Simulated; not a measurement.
# C4H10OS (diethyl sulfoxide) at 6 levels

Aim: a comparison of 6 runs (BHLYP/6-31G*, BLYP/6-31G*, PBE/6-31G*, PBE0/6-31G*, SVWN5/6-31G*, CCSD(T)/6-31G*) of C4H10OS (diethyl sulfoxide). 

The calculation is run with an electronic-structure code.

55 further runs of the same task are left out: 55 set aside as unsound or not needed. Runs told in other sessions of the task aren't counted.

## (1) The molecule

C4H10OS: 16 atoms, total charge 0, spin state singlet. As SMILES, `CCS(=O)CC`. The C1–H7 distance was set to 1.638 Å, away from the relaxed value. At this shape a bond of the SMILES string is far longer than usual.

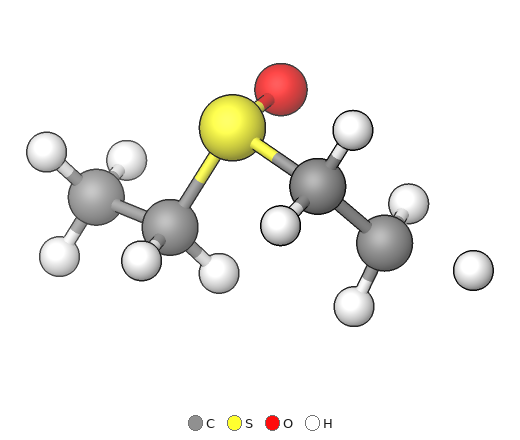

Viewed from a chosen angle; carbon grey, sulfur yellow, oxygen red, hydrogen white.

## (2) A single-point energy at BHLYP/6-31G(d) (spherical functions) (run 1)

The input, job.yaml:

```yaml
crystal:
  periodic: [false, false, false]
  atoms:
    - {symbol: C, position_ang: [-0.260622, 0.278190, 1.628983]}
    - {symbol: C, position_ang: [0.331588, -0.878170, 0.853123]}
    - {symbol: S, position_ang: [-0.397432, -1.105710, -0.795377]}
    - {symbol: O, position_ang: [-1.865912, -0.935750, -0.646977]}
    - {symbol: C, position_ang: [0.225018, 0.408070, -1.567987]}
    - {symbol: C, position_ang: [-0.331362, 0.516160, -2.972967]}
    - {symbol: H, position_ang: [0.152180, 0.168120, 3.210080]}
    - {symbol: H, position_ang: [0.089948, 1.243830, 1.262003]}
    - {symbol: H, position_ang: [-1.349632, 0.255110, 1.554603]}
    - {symbol: H, position_ang: [0.126018, -1.828590, 1.352393]}
    - {symbol: H, position_ang: [1.414318, -0.805340, 0.715463]}
    - {symbol: H, position_ang: [1.317278, 0.343240, -1.560027]}
    - {symbol: H, position_ang: [-0.090802, 1.251670, -0.950557]}
    - {symbol: H, position_ang: [0.000308, 1.443430, -3.444187]}
    - {symbol: H, position_ang: [-0.002652, -0.318760, -3.596117]}
    - {symbol: H, position_ang: [-1.422282, 0.514840, -2.947997]}
basis:
  gaussian:
    orbitals: 6-31G_st_-spherical.json
hamiltonian:
  xc: {name: BHLYP}
accuracy: high
output:
  orbitals: {seedname: orbitals}
```

The basis set 6-31G* is read from a file made from the Basis Set Exchange's data (not shown).

Launch:

```console
dft run job.yaml --threads 1 --pin off --max-ram 3480MiB --events-out events.jsonl --progress --plain --runs-dir runs
```

Output:

```text
Warning: RAYON_NUM_THREADS=1 ignored (pool sized by the plan → 1); use --threads N
Functional definition: BHLYP
  name "BHLYP"
  parameter a = 0.5
  exchange = (1 - a)*b88_x + a*exact_x
  correlation = lyp_c
2736 factors; integrals over basis functions are off by at most 1.2e-8 eV
mean field evaluation 1: about -17178.1977 eV, gradient 5.9e1 eV
mean field evaluation 2: about -17174.9108 eV, gradient 7.4e1 eV
mean field evaluation 4: about -17185.5580 eV, gradient 3.0e0 eV
mean field evaluation 8: about -17185.6531 eV, gradient 1.8e-1 eV
mean field evaluation 16: about -17185.6532 eV, gradient 8.9e-5 eV
mean field -17185.65319281 eV, -631.5611059816 hartree, gradient 8.6e-8 eV, S^2 0.000000; 0 other end points of the search recorded, 0 dependent functions left out
reference -17185.65322171 eV, -631.5611070438 hartree; 29, 29 occupied and 79, 79 virtual orbitals, 2736 factors
Total energy: -17185.65322171 eV, -631.5611070438 hartree
```

Wall time 8.4 s (1 thread of Intel Xeon 6975P-C (Granite Rapids), shared host); peak memory 0.49 GiB.

## (3) The energy at BLYP/6-31G(d) (spherical functions) (run 2)

The input, in.yaml:

```yaml
crystal:
  periodic: [false, false, false]
  atoms:
    - {symbol: C, position_ang: [-0.260622, 0.278190, 1.628983]}
    - {symbol: C, position_ang: [0.331588, -0.878170, 0.853123]}
    - {symbol: S, position_ang: [-0.397432, -1.105710, -0.795377]}
    - {symbol: O, position_ang: [-1.865912, -0.935750, -0.646977]}
    - {symbol: C, position_ang: [0.225018, 0.408070, -1.567987]}
    - {symbol: C, position_ang: [-0.331362, 0.516160, -2.972967]}
    - {symbol: H, position_ang: [0.152180, 0.168120, 3.210080]}
    - {symbol: H, position_ang: [0.089948, 1.243830, 1.262003]}
    - {symbol: H, position_ang: [-1.349632, 0.255110, 1.554603]}
    - {symbol: H, position_ang: [0.126018, -1.828590, 1.352393]}
    - {symbol: H, position_ang: [1.414318, -0.805340, 0.715463]}
    - {symbol: H, position_ang: [1.317278, 0.343240, -1.560027]}
    - {symbol: H, position_ang: [-0.090802, 1.251670, -0.950557]}
    - {symbol: H, position_ang: [0.000308, 1.443430, -3.444187]}
    - {symbol: H, position_ang: [-0.002652, -0.318760, -3.596117]}
    - {symbol: H, position_ang: [-1.422282, 0.514840, -2.947997]}
basis:
  gaussian: {orbitals: 6-31G_st_-spherical.json}
hamiltonian: {xc: {name: BLYP}}
accuracy: high
output: {orbitals: {seedname: orbitals}}
```

The basis set 6-31G* is read from a file made from the Basis Set Exchange's data (not shown).

Launch:

```console
dft run in.yaml --threads 1 --pin off --max-ram 3480MiB --events-out events.jsonl --progress --plain --runs-dir runs
```

Output:

```text
Warning: RAYON_NUM_THREADS=1 ignored (pool sized by the plan → 1); use --threads N
Functional definition: BLYP
  name "BLYP"
  parameter beta = 0.0042
  parameter a = 0.04918
  parameter b = 0.132
  parameter c = 0.2533
  parameter d = 0.349
  exchange = b88_x(beta = beta)
  correlation = lyp_c(a = a, b = b, c = c, d = d)
2736 factors; integrals over basis functions are off by at most 1.2e-8 eV
mean field evaluation 1: about -17167.7385 eV, gradient 9.2e1 eV
mean field evaluation 2: about -17094.9640 eV, gradient 1.9e2 eV
mean field evaluation 4: about -17186.1730 eV, gradient 1.3e1 eV
mean field evaluation 8: about -17186.5930 eV, gradient 7.7e-1 eV
mean field evaluation 16: about -17186.5710 eV, gradient 5.7e-4 eV
mean field -17186.57097727 eV, -631.5948339384 hartree, gradient 3.3e-8 eV, S^2 0.000000; 0 other end points of the search recorded, 0 dependent functions left out
reference -17186.57103629 eV, -631.5948361074 hartree; 29, 29 occupied and 79, 79 virtual orbitals, 2736 factors
Total energy: -17186.57103629 eV, -631.5948361074 hartree
```

It took 7.5 s on 1 thread of Intel Xeon 6975P-C (Granite Rapids), shared host; peak memory 0.37 GiB.

Runs 3 to 5 aren't shown in full; the table further down has their settings and results.

## (4) The energy at CCSD(T)/6-31G(d) (spherical functions) (run 6)

The input, job.yaml:

```yaml
crystal:
  periodic: [false, false, false]
  atoms:
    - symbol: C
      position_ang: [-0.260622, 0.278190, 1.628983]
    - symbol: C
      position_ang: [0.331588, -0.878170, 0.853123]
    - symbol: S
      position_ang: [-0.397432, -1.105710, -0.795377]
    - symbol: O
      position_ang: [-1.865912, -0.935750, -0.646977]
    - symbol: C
      position_ang: [0.225018, 0.408070, -1.567987]
    - symbol: C
      position_ang: [-0.331362, 0.516160, -2.972967]
    - symbol: H
      position_ang: [0.152180, 0.168120, 3.210080]
    - symbol: H
      position_ang: [0.089948, 1.243830, 1.262003]
    - symbol: H
      position_ang: [-1.349632, 0.255110, 1.554603]
    - symbol: H
      position_ang: [0.126018, -1.828590, 1.352393]
    - symbol: H
      position_ang: [1.414318, -0.805340, 0.715463]
    - symbol: H
      position_ang: [1.317278, 0.343240, -1.560027]
    - symbol: H
      position_ang: [-0.090802, 1.251670, -0.950557]
    - symbol: H
      position_ang: [0.000308, 1.443430, -3.444187]
    - symbol: H
      position_ang: [-0.002652, -0.318760, -3.596117]
    - symbol: H
      position_ang: [-1.422282, 0.514840, -2.947997]
basis:
  gaussian:
    orbitals: 6-31G_st_-spherical.json
correlation:
  method: ccsd_t
  frozen_orbitals: {C: 1, H: 0, O: 1, S: 5}
accuracy: high
scf:
  omitted_lower_state_checks: [cluster_reference, increment]
```

The basis set 6-31G* is read from a file made from the Basis Set Exchange's data (not shown).

Launch:

```console
dft run job.yaml --threads 1 --pin off --max-ram 3480MiB --events-out events.jsonl --progress --plain --runs-dir runs
```

Output (excerpt; [...] marks lines left out):

```text
Warning: RAYON_NUM_THREADS=1 ignored (pool sized by the plan → 1); use --threads N
Functional definition: HF
  name "HF"
[...]
2736 factors; integrals over basis functions are off by at most 1.2e-8 eV
[...]
mean field -17130.11159104 eV, -629.5199897640 hartree, gradient 2.6e-8 eV, S^2 0.000000; 0 other end points of the search recorded, 0 dependent functions left out
10 core orbitals not correlated: weight in the atoms' cores, before any rotation towards them, 1.000 or more for the frozen orbitals, at most 0.000 for the correlated occupied ones
reference -17130.11159104 eV, -629.5199897640 hartree; 19, 19 occupied and 79, 79 virtual orbitals, 2736 factors
second order -22.83203565 eV of doubles, -0.00000000 eV of singles
cycle   1  -23.71740313 eV  change   -8.9e-1 eV  update   1.3e-1
[...]
cycle  22  -24.68602429 eV  change   -2.3e-9 eV  update   4.1e-9
perturbative correction -0.78086782 eV, -0.0286963633 hartree
Total energy: -17155.57848316 eV, -630.4558807873 hartree
Checks for a lower state left out: cluster_reference, increment
```

Wall time 44 s (1 thread of Intel Xeon 6975P-C (Granite Rapids), shared host); peak memory 1 GiB.

## (5) The series

```
run                                 level  frozen core orbitals  energy (Eh)  HOMO energy (eV)  LUMO energy (eV)  HOMO–LUMO gap (eV)  wall time
  1    BHLYP/6-31G* (spherical functions)                     –  -631.561107             -7.61              0.93                8.54      8.4 s
  2     BLYP/6-31G* (spherical functions)                     –  -631.594836             -4.73             -1.01                3.72      7.5 s
  3      PBE/6-31G* (spherical functions)                     –  -631.245320             -4.88             -1.12                3.76      7.2 s
  4     PBE0/6-31G* (spherical functions)                     –  -631.304093             -6.30             -0.15                6.15      9.3 s
  5    SVWN5/6-31G* (spherical functions)                     –  -628.308646             -4.99             -1.23                3.76      5.1 s
  6  CCSD(T)/6-31G* (spherical functions)                    10  -630.455881                 –                 –                   –       44 s
```

## (6) Outcome

```
                                           quantity          value
                                run 6: total energy  -630.45588 Eh
run 6: correlation energy (10 core orbitals frozen)     -935.9 mEh
                              run 6: (T) correction     -28.70 mEh
                               run 6: T1 diagnostic          0.014
```

Over runs 1, 2, 3, 4, 5 the HOMO–LUMO gap runs from 3.72 eV (BLYP/6-31G*) to 8.54 eV (BHLYP/6-31G*). Totals of different functionals can't be ranked against each other. In runs 1, 2, 3, 4, 5 a closed-shell determinant meets a far-stretched bond; if it breaks into open shells, such a determinant describes it badly, and no broken-symmetry solution was shown. All runs together took 82 s, the longest 44 s.
